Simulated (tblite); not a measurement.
**Geometry relaxation of C$_{7}$H$_{12}$GeS (part 2 of 2)**

The same run, continued: C$_{7}$H$_{12}$GeS; GFN2-xTB geometry optimisation, gas phase (tblite 0.8.0). It belongs to a series of runs on one base structure; here: H on C replaced by allyl.

Geometry of the input (Å):
```
C  -2.8783  -0.7954  0.6618
C  -1.9776  0.1555  0.8963
C  -1.7062  1.2724  -0.0595
C  -1.0268  0.7973  -1.3565
S  -0.8638  2.1629  -2.5251
C  0.3013  0.2403  -1.0616
C  1.3961  -0.2088  -0.8139
C  2.7194  -0.7582  -0.4926
Ge 2.7553  -1.3244  1.3668
H  -3.0605  -1.5846  1.3904
H  -3.4750  -0.7833  -0.2535
H  -1.4212  0.1189  1.8407
H  -1.0839  2.0404  0.4467
H  -2.6784  1.7616  -0.3200
H  -1.6428  0.0077  -1.8273
H  -0.0443  2.9352  -1.6722
H  3.4898  0.0153  -0.6630
H  2.9126  -1.6430  -1.1492
H  2.4667  -0.0944  2.2800
H  1.6667  -2.3976  1.6065
H  4.1421  -1.9009  1.7047
```

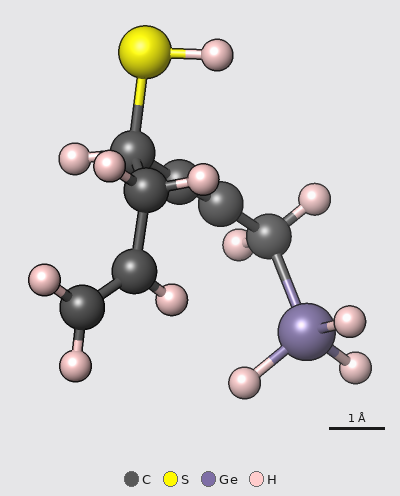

*The geometry at step 100 of the log (ball-and-stick view, seen at a tilt).*

Trajectory as extended XYZ, continued
```
21
Properties=species:S:1:pos:R:3:forces:R:3 step=64 energy=-712.10095
C    -3.0017   -0.7300    0.8744    0.0150   0.0300  -0.0310
C    -1.8863   -0.0403    0.7215   -0.0450  -0.0530   0.0240
C    -1.7499    1.1750   -0.1434   -0.0120  -0.0080   0.0490
C    -0.9752    0.8287   -1.4228   -0.0140  -0.0290   0.0360
S    -0.7999    2.3190   -2.5026   -0.0030   0.0300  -0.0610
C     0.3199    0.2775   -1.1172    0.0230  -0.0560   0.0060
C     1.4043   -0.1422   -0.8196    0.0270   0.0100  -0.0220
C     2.6860   -0.6864   -0.4518    0.0410  -0.0100   0.0160
Ge    2.7219   -1.2995    1.4366   -0.0140   0.0010  -0.0190
H    -3.0495   -1.6087    1.4956    0.0090   0.0290  -0.0100
H    -3.9200   -0.4434    0.3862    0.0170   0.0130   0.0140
H    -0.9746   -0.3551    1.2165   -0.0130  -0.0010  -0.0240
H    -1.1975    1.9439    0.4039   -0.0160   0.0320  -0.0170
H    -2.7289    1.5703   -0.4201    0.0000  -0.0150   0.0140
H    -1.5507    0.1297   -2.0370   -0.0030  -0.0100   0.0120
H     0.1064    2.9306   -1.7443    0.0020   0.0170   0.0290
H     3.4588    0.0734   -0.5963    0.0130   0.0070   0.0020
H     2.9251   -1.5322   -1.1025   -0.0080   0.0040  -0.0050
H     2.4739   -0.1705    2.3856    0.0080   0.0100  -0.0140
H     1.6679   -2.3284    1.6875    0.0100  -0.0120  -0.0050
H     4.0611   -1.8943    1.7496   -0.0390   0.0120   0.0080
21
Properties=species:S:1:pos:R:3:forces:R:3 step=70 energy=-712.10532
C    -3.0277   -0.7055    0.9271    0.0560  -0.0060   0.0380
C    -1.8922   -0.0782    0.6893    0.0160   0.0530  -0.0640
C    -1.7513    1.1412   -0.1681    0.0020   0.0330  -0.0230
C    -0.9569    0.8179   -1.4444   -0.0120  -0.0280   0.0360
S    -0.7751    2.3413   -2.4860    0.0180  -0.0650   0.0180
C     0.3382    0.2619   -1.1374   -0.0100   0.0240   0.0090
C     1.4295   -0.1441   -0.8437   -0.0090   0.0210  -0.0040
C     2.7121   -0.6768   -0.4579   -0.0260   0.0050  -0.0080
Ge    2.7055   -1.2896    1.4310   -0.0100   0.0120   0.0000
H    -3.0628   -1.5830    1.5493   -0.0340  -0.0180  -0.0020
H    -3.9664   -0.3651    0.5261   -0.0470   0.0330  -0.0290
H    -0.9628   -0.4486    1.1019    0.0400  -0.0270   0.0260
H    -1.2125    1.9171    0.3844    0.0110  -0.0230   0.0330
H    -2.7291    1.5380   -0.4472   -0.0080  -0.0420  -0.0170
H    -1.5206    0.1296   -2.0815   -0.0120   0.0130   0.0120
H     0.0914    2.9425   -1.6735   -0.0040   0.0260   0.0010
H     3.4757    0.0959   -0.5862    0.0140  -0.0330   0.0080
H     2.9677   -1.5182   -1.1078    0.0160   0.0120   0.0020
H     2.4549   -0.1527    2.3696   -0.0150   0.0060  -0.0150
H     1.6451   -2.3147    1.6722    0.0000   0.0090  -0.0200
H     4.0285   -1.8921    1.7822    0.0150  -0.0070   0.0000
21
Properties=species:S:1:pos:R:3:forces:R:3 step=76 energy=-712.10805
C    -3.0332   -0.6908    0.9454   -0.0330  -0.0200   0.0070
C    -1.8906   -0.0903    0.6763    0.0170  -0.0020   0.0220
C    -1.7523    1.1326   -0.1736    0.0100  -0.0130  -0.0130
C    -0.9517    0.8096   -1.4427    0.0240   0.0190  -0.0210
S    -0.7539    2.3305   -2.4821    0.0100   0.0130  -0.0060
C     0.3430    0.2552   -1.1346   -0.0020  -0.0010   0.0110
C     1.4424   -0.1384   -0.8552    0.0140  -0.0110   0.0210
C     2.7220   -0.6731   -0.4629    0.0130  -0.0010  -0.0010
Ge    2.6982   -1.2841    1.4263   -0.0010   0.0040  -0.0010
H    -3.0760   -1.5731    1.5598   -0.0130  -0.0200   0.0110
H    -3.9769   -0.3260    0.5729    0.0170   0.0240  -0.0090
H    -0.9573   -0.4848    1.0612   -0.0020  -0.0020   0.0030
H    -1.2195    1.9069    0.3873   -0.0150  -0.0030   0.0040
H    -2.7332    1.5151   -0.4607    0.0070   0.0190   0.0110
H    -1.5165    0.1272   -2.0849    0.0090  -0.0040   0.0090
H     0.0763    2.9551   -1.6461   -0.0280  -0.0160  -0.0150
H     3.4913    0.0946   -0.5798    0.0060   0.0160  -0.0010
H     2.9880   -1.5103   -1.1131   -0.0150  -0.0130  -0.0050
H     2.4404   -0.1392    2.3539   -0.0170  -0.0110  -0.0100
H     1.6352   -2.3086    1.6563   -0.0110   0.0130  -0.0090
H     4.0152   -1.8911    1.7960    0.0070   0.0070  -0.0070
21
Properties=species:S:1:pos:R:3:forces:R:3 step=82 energy=-712.10925
C    -3.0393   -0.6846    0.9598   -0.0250   0.0030  -0.0140
C    -1.8924   -0.1005    0.6721    0.0170  -0.0030   0.0120
C    -1.7504    1.1235   -0.1780    0.0030  -0.0120   0.0110
C    -0.9426    0.8051   -1.4440    0.0030   0.0020   0.0020
S    -0.7406    2.3257   -2.4832   -0.0130  -0.0080   0.0080
C     0.3513    0.2508   -1.1316    0.0000   0.0070   0.0020
C     1.4530   -0.1398   -0.8569    0.0060   0.0040   0.0010
C     2.7344   -0.6722   -0.4670   -0.0030   0.0020  -0.0010
Ge    2.6950   -1.2810    1.4206   -0.0020   0.0020  -0.0010
H    -3.0925   -1.5689    1.5726    0.0030   0.0280  -0.0120
H    -3.9783   -0.2969    0.5985   -0.0080  -0.0060   0.0020
H    -0.9582   -0.5059    1.0424    0.0070  -0.0100   0.0040
H    -1.2240    1.8972    0.3897    0.0070  -0.0010   0.0000
H    -2.7295    1.5087   -0.4680    0.0030   0.0020   0.0060
H    -1.5057    0.1229   -2.0876    0.0150  -0.0120  -0.0040
H     0.0553    2.9608   -1.6242   -0.0060   0.0060  -0.0090
H     3.5019    0.0985   -0.5786    0.0000  -0.0020  -0.0160
H     2.9998   -1.5088   -1.1185    0.0000   0.0030  -0.0010
H     2.4225   -0.1329    2.3377   -0.0070   0.0040   0.0080
H     1.6238   -2.2977    1.6397   -0.0100  -0.0090  -0.0050
H     4.0077   -1.8871    1.8040    0.0090   0.0000   0.0060
21
Properties=species:S:1:pos:R:3:forces:R:3 step=88 energy=-712.11007
C    -3.0439   -0.6792    0.9570    0.0220   0.0040   0.0150
C    -1.8907   -0.1031    0.6774   -0.0310   0.0030  -0.0190
C    -1.7448    1.1193   -0.1733   -0.0020   0.0130  -0.0030
C    -0.9375    0.8008   -1.4391   -0.0030  -0.0020  -0.0010
S    -0.7443    2.3172   -2.4837   -0.0160   0.0110  -0.0100
C     0.3576    0.2525   -1.1253    0.0130   0.0040  -0.0020
C     1.4608   -0.1367   -0.8557   -0.0030   0.0010  -0.0100
C     2.7415   -0.6717   -0.4702    0.0070   0.0000  -0.0020
Ge    2.6928   -1.2796    1.4175    0.0080  -0.0030  -0.0010
H    -3.1045   -1.5599    1.5720   -0.0090  -0.0220   0.0100
H    -3.9785   -0.2861    0.5932   -0.0250   0.0100  -0.0130
H    -0.9607   -0.5153    1.0498    0.0100  -0.0030   0.0070
H    -1.2196    1.8941    0.3941    0.0210  -0.0060  -0.0020
H    -2.7234    1.5063   -0.4631    0.0000  -0.0050   0.0010
H    -1.4930    0.1126   -2.0834   -0.0110  -0.0040   0.0160
H     0.0370    2.9672   -1.6231    0.0010   0.0070  -0.0010
H     3.5096    0.0971   -0.5884    0.0100  -0.0050   0.0070
H     3.0013   -1.5093   -1.1225    0.0040  -0.0030   0.0030
H     2.4081   -0.1318    2.3321    0.0010  -0.0010   0.0040
H     1.6166   -2.2957    1.6258    0.0180  -0.0010  -0.0060
H     4.0068   -1.8818    1.8084   -0.0180   0.0020   0.0090
21
Properties=species:S:1:pos:R:3:forces:R:3 step=94 energy=-712.11092
C    -3.0508   -0.6752    0.9544   -0.0130  -0.0120  -0.0160
C    -1.8933   -0.1037    0.6836    0.0190   0.0060   0.0110
C    -1.7372    1.1178   -0.1672    0.0050  -0.0010   0.0050
C    -0.9334    0.7977   -1.4345   -0.0040  -0.0070   0.0050
S    -0.7586    2.3124   -2.4865   -0.0040  -0.0060   0.0030
C     0.3662    0.2586   -1.1223   -0.0030  -0.0010  -0.0170
C     1.4703   -0.1328   -0.8599    0.0050   0.0060  -0.0050
C     2.7499   -0.6713   -0.4749    0.0000  -0.0010   0.0020
Ge    2.6922   -1.2763    1.4134    0.0010   0.0000   0.0020
H    -3.1209   -1.5548    1.5714   -0.0090   0.0060  -0.0070
H    -3.9800   -0.2832    0.5721    0.0080  -0.0050   0.0190
H    -0.9680   -0.5155    1.0709   -0.0140   0.0100  -0.0120
H    -1.2014    1.8874    0.3973   -0.0130   0.0010   0.0160
H    -2.7149    1.5085   -0.4549    0.0130   0.0180   0.0010
H    -1.4887    0.1008   -2.0694   -0.0020   0.0030  -0.0080
H     0.0158    2.9768   -1.6293   -0.0090  -0.0060  -0.0100
H     3.5235    0.0914   -0.5963    0.0020  -0.0010   0.0050
H     3.0029   -1.5137   -1.1239    0.0090   0.0000   0.0020
H     2.3957   -0.1328    2.3301    0.0000  -0.0030  -0.0060
H     1.6201   -2.2983    1.6082    0.0040  -0.0040   0.0010
H     4.0015   -1.8769    1.8173    0.0050  -0.0020   0.0080
21
Properties=species:S:1:pos:R:3:forces:R:3 step=100 energy=-712.11149
C    -3.0559   -0.6747    0.9481   -0.0060   0.0080   0.0110
C    -1.8966   -0.1020    0.6873   -0.0020  -0.0030   0.0000
C    -1.7322    1.1208   -0.1598    0.0040  -0.0010   0.0010
C    -0.9307    0.7949   -1.4275    0.0030   0.0030  -0.0030
S    -0.7700    2.3024   -2.4915   -0.0020  -0.0020  -0.0050
C     0.3726    0.2610   -1.1206   -0.0020  -0.0050   0.0010
C     1.4781   -0.1306   -0.8629    0.0000  -0.0040   0.0010
C     2.7574   -0.6721   -0.4786    0.0000   0.0030   0.0030
Ge    2.6944   -1.2763    1.4102   -0.0060  -0.0030   0.0030
H    -3.1311   -1.5551    1.5631    0.0000  -0.0030  -0.0080
H    -3.9838   -0.2782    0.5680    0.0040  -0.0010  -0.0010
H    -0.9735   -0.5162    1.0760   -0.0040  -0.0030  -0.0040
H    -1.1946    1.8856    0.4094    0.0080   0.0000  -0.0030
H    -2.7055    1.5209   -0.4497    0.0020   0.0010   0.0050
H    -1.4864    0.0924   -2.0562   -0.0030   0.0020   0.0030
H    -0.0031    2.9815   -1.6400    0.0000   0.0000  -0.0030
H     3.5330    0.0884   -0.5993    0.0010   0.0030   0.0020
H     3.0097   -1.5159   -1.1262    0.0010   0.0070  -0.0010
H     2.3858   -0.1328    2.3224   -0.0020  -0.0010  -0.0020
H     1.6247   -2.3020    1.5952   -0.0060  -0.0060   0.0060
H     3.9991   -1.8751    1.8321    0.0090   0.0050  -0.0070
21
Properties=species:S:1:pos:R:3:forces:R:3 step=106 energy=-712.11170
C    -3.0577   -0.6729    0.9459    0.0130  -0.0050  -0.0180
C    -1.8973   -0.1000    0.6891   -0.0130  -0.0070   0.0010
C    -1.7290    1.1243   -0.1548   -0.0010   0.0040  -0.0010
C    -0.9307    0.7949   -1.4238   -0.0040  -0.0010  -0.0060
S    -0.7756    2.2962   -2.4975    0.0020  -0.0030   0.0040
C     0.3730    0.2608   -1.1186    0.0290  -0.0070   0.0080
C     1.4790   -0.1303   -0.8610   -0.0310   0.0130  -0.0060
C     2.7586   -0.6717   -0.4773   -0.0020  -0.0020  -0.0050
Ge    2.6943   -1.2794    1.4106    0.0010   0.0020  -0.0030
H    -3.1328   -1.5594    1.5519   -0.0030   0.0020   0.0080
H    -3.9850   -0.2779    0.5632    0.0040   0.0110   0.0050
H    -0.9755   -0.5172    1.0770    0.0000  -0.0050   0.0040
H    -1.1883    1.8867    0.4144    0.0130  -0.0010  -0.0020
H    -2.7012    1.5282   -0.4429   -0.0010   0.0020   0.0010
H    -1.4892    0.0904   -2.0475   -0.0040  -0.0060  -0.0010
H    -0.0079    2.9828   -1.6529    0.0010   0.0010  -0.0010
H     3.5346    0.0888   -0.5978   -0.0070   0.0020   0.0110
H     3.0106   -1.5137   -1.1272    0.0030   0.0000   0.0000
H     2.3823   -0.1350    2.3202   -0.0040  -0.0010   0.0050
H     1.6262   -2.3076    1.5961    0.0060   0.0000   0.0030
H     4.0029   -1.8711    1.8325   -0.0020   0.0020  -0.0060
21
Properties=species:S:1:pos:R:3:forces:R:3 step=111 energy=-712.11206
C    -3.0620   -0.6700    0.9455    0.0010   0.0110   0.0090
C    -1.8984   -0.1045    0.6871    0.0090  -0.0020  -0.0080
C    -1.7227    1.1224   -0.1524    0.0030  -0.0030   0.0000
C    -0.9303    0.7917   -1.4251   -0.0050  -0.0030   0.0010
S    -0.7828    2.2920   -2.5007    0.0000   0.0000  -0.0060
C     0.3756    0.2608   -1.1233   -0.0080  -0.0020   0.0020
C     1.4815   -0.1281   -0.8630   -0.0020  -0.0050  -0.0080
C     2.7601   -0.6692   -0.4763   -0.0030   0.0030   0.0030
Ge    2.6907   -1.2807    1.4100    0.0040   0.0040   0.0030
H    -3.1429   -1.5585    1.5484    0.0060   0.0060  -0.0010
H    -3.9885   -0.2613    0.5755    0.0040   0.0050  -0.0110
H    -0.9780   -0.5326    1.0674   -0.0040  -0.0030  -0.0020
H    -1.1708    1.8786    0.4149   -0.0090  -0.0080   0.0110
H    -2.6929    1.5347   -0.4359    0.0090   0.0030   0.0060
H    -1.4908    0.0847   -2.0442    0.0020  -0.0010  -0.0060
H    -0.0161    2.9851   -1.6601   -0.0010  -0.0080   0.0020
H     3.5354    0.0935   -0.5867   -0.0060   0.0060   0.0020
H     3.0194   -1.5074   -1.1283   -0.0060   0.0040   0.0010
H     2.3712   -0.1381    2.3194   -0.0010   0.0000   0.0040
H     1.6284   -2.3145    1.5987    0.0110  -0.0020  -0.0060
H     4.0049   -1.8616    1.8287   -0.0040  -0.0050   0.0040
21
Properties=species:S:1:pos:R:3:forces:R:3 step=117 energy=-712.11244
C    -3.0674   -0.6615    0.9506   -0.0060  -0.0020  -0.0060
C    -1.8985   -0.1123    0.6812   -0.0030  -0.0030   0.0080
C    -1.7150    1.1177   -0.1513   -0.0020  -0.0010  -0.0030
C    -0.9300    0.7874   -1.4283    0.0020   0.0070  -0.0070
S    -0.7871    2.2877   -2.5058   -0.0030  -0.0090   0.0030
C     0.3765    0.2582   -1.1284    0.0240  -0.0090  -0.0010
C     1.4835   -0.1283   -0.8688   -0.0230   0.0080   0.0050
C     2.7617   -0.6644   -0.4753    0.0040   0.0010   0.0030
Ge    2.6887   -1.2791    1.4097   -0.0080   0.0020   0.0050
H    -3.1527   -1.5519    1.5499   -0.0050   0.0070  -0.0010
H    -3.9917   -0.2397    0.5891    0.0120   0.0010   0.0030
H    -0.9812   -0.5549    1.0518    0.0010   0.0020  -0.0060
H    -1.1559    1.8639    0.4219    0.0080   0.0000  -0.0040
H    -2.6814    1.5423   -0.4280   -0.0090  -0.0030   0.0010
H    -1.4904    0.0791   -2.0465   -0.0080   0.0090   0.0070
H    -0.0270    2.9852   -1.6631    0.0020  -0.0050   0.0020
H     3.5338    0.1028   -0.5762   -0.0030   0.0060  -0.0130
H     3.0284   -1.4988   -1.1288    0.0050   0.0010   0.0040
H     2.3581   -0.1397    2.3199    0.0020  -0.0070  -0.0010
H     1.6354   -2.3220    1.5949   -0.0020  -0.0030  -0.0060
H     4.0033   -1.8548    1.8311    0.0120  -0.0010   0.0080
21
Properties=species:S:1:pos:R:3:forces:R:3 step=123 energy=-712.11274
C    -3.0725   -0.6535    0.9530    0.0130   0.0030   0.0030
C    -1.8983   -0.1196    0.6763   -0.0020  -0.0010  -0.0040
C    -1.7073    1.1134   -0.1498    0.0000   0.0030   0.0030
C    -0.9301    0.7838   -1.4318   -0.0040  -0.0080   0.0050
S    -0.7951    2.2820   -2.5103    0.0060   0.0100   0.0020
C     0.3785    0.2562   -1.1368   -0.0200  -0.0020  -0.0020
C     1.4836   -0.1284   -0.8681    0.0130  -0.0080   0.0020
C     2.7640   -0.6582   -0.4721   -0.0010   0.0040  -0.0030
Ge    2.6875   -1.2795    1.4110    0.0160  -0.0060  -0.0060
H    -3.1660   -1.5450    1.5489   -0.0070  -0.0060   0.0000
H    -3.9926   -0.2144    0.6028   -0.0040   0.0010   0.0010
H    -0.9824   -0.5767    1.0324   -0.0040  -0.0030   0.0040
H    -1.1378    1.8502    0.4255    0.0000   0.0070  -0.0040
H    -2.6720    1.5478   -0.4182    0.0020   0.0000  -0.0030
H    -1.4954    0.0756   -2.0449   -0.0020  -0.0050  -0.0030
H    -0.0360    2.9807   -1.6676    0.0020   0.0010  -0.0050
H     3.5301    0.1153   -0.5712    0.0020   0.0010   0.0020
H     3.0393   -1.4894   -1.1263   -0.0030   0.0020   0.0010
H     2.3454   -0.1455    2.3221   -0.0030   0.0020   0.0100
H     1.6420   -2.3318    1.5885    0.0000   0.0000  -0.0070
H     4.0061   -1.8462    1.8360   -0.0040   0.0040   0.0030
21
Properties=species:S:1:pos:R:3:forces:R:3 step=129 energy=-712.11288
C    -3.0734   -0.6506    0.9557   -0.0080  -0.0010   0.0010
C    -1.8980   -0.1224    0.6741    0.0010   0.0050   0.0060
C    -1.7059    1.1119   -0.1503    0.0000  -0.0020  -0.0010
C    -0.9315    0.7815   -1.4335    0.0020  -0.0010   0.0000
S    -0.7936    2.2818   -2.5103    0.0000  -0.0050  -0.0010
C     0.3763    0.2512   -1.1391    0.0010   0.0010   0.0010
C     1.4820   -0.1299   -0.8677    0.0030   0.0030   0.0010
C     2.7645   -0.6547   -0.4714    0.0000  -0.0020   0.0020
Ge    2.6898   -1.2792    1.4111   -0.0020   0.0030   0.0020
H    -3.1708   -1.5432    1.5496    0.0040  -0.0020  -0.0010
H    -3.9927   -0.2057    0.6106   -0.0030   0.0030   0.0010
H    -0.9830   -0.5853    1.0253   -0.0030   0.0040   0.0000
H    -1.1340    1.8481    0.4238   -0.0030  -0.0030  -0.0010
H    -2.6700    1.5484   -0.4174    0.0010  -0.0010   0.0010
H    -1.4989    0.0750   -2.0468    0.0010   0.0020  -0.0020
H    -0.0345    2.9800   -1.6675    0.0040  -0.0020   0.0010
H     3.5282    0.1213   -0.5704   -0.0030  -0.0010   0.0000
H     3.0419   -1.4852   -1.1255    0.0020   0.0010  -0.0010
H     2.3420   -0.1489    2.3260    0.0000  -0.0030   0.0000
H     1.6449   -2.3335    1.5827    0.0050   0.0000  -0.0050
H     4.0078   -1.8436    1.8406   -0.0010   0.0030  -0.0030
```

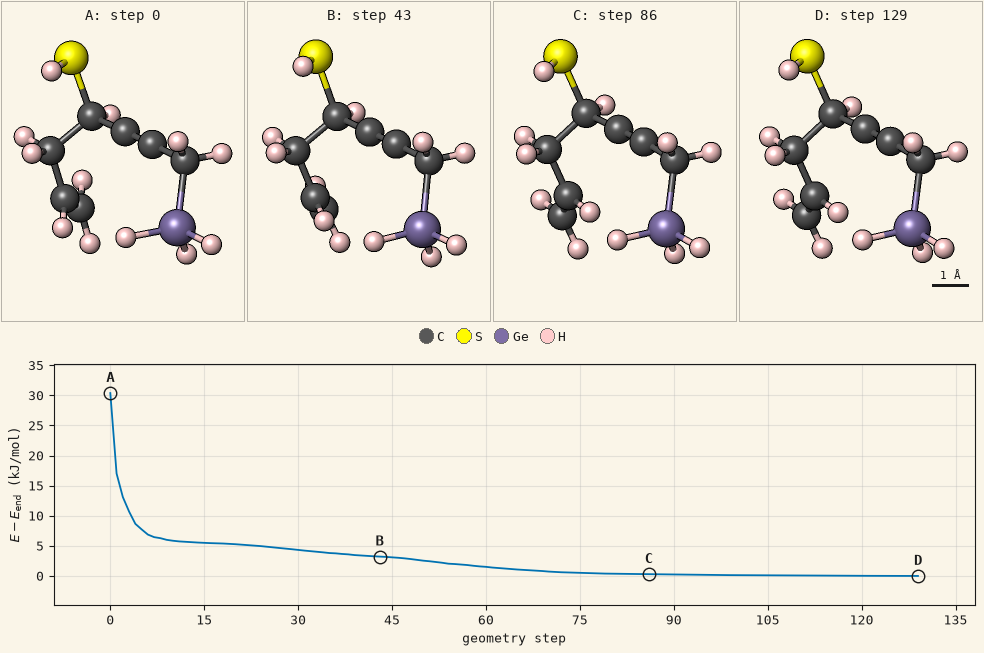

*Frames of the relaxation (ball-and-stick view, seen at a tilt) above the curves, on which the letters mark them (steps are counted from 0).*

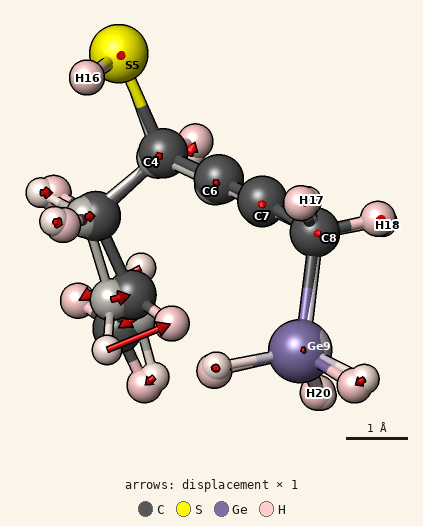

*Start (faint) and end (solid) with the displacements as red arrows, at true length (ball-and-stick view, seen at a tilt). The two geometries are laid on each other by the best rigid fit.*

After 129 geometry steps the energy has fallen by 30.4 kJ/mol. Largest force component: 1.1 eV/Å at the start, 0.008 eV/Å at the end. H11 moves most after the best rigid fit: 1.17 Å. By element the largest moves are H 1.17 Å, C 0.39 Å, S 0.13 Å, Ge 0.09 Å. Among the contacts that change: S5–H16 1.413 → 1.332 Å, Ge9–H19 1.559 → 1.495 Å, Ge9–H20 1.547 → 1.494 Å, C4–S5 1.805 → 1.852 Å. Among the angles that change: S5–C4–H15 108.3° → 103.6°, C3–C2–H12 118.9° → 115.0°, C6–C7–C8 179.1° → 175.7°. (Atoms are counted from 1 in the order of the input.)

Summary

| quantity | value |
| --- | --- |
| outcome | converged |
| total energy | −712.1129 eV |
| wall time | 1.2 s |
| peak memory | 0.18 GiB |

Hardware used: one thread of Arm Neoverse V1. The host was shared with other jobs.
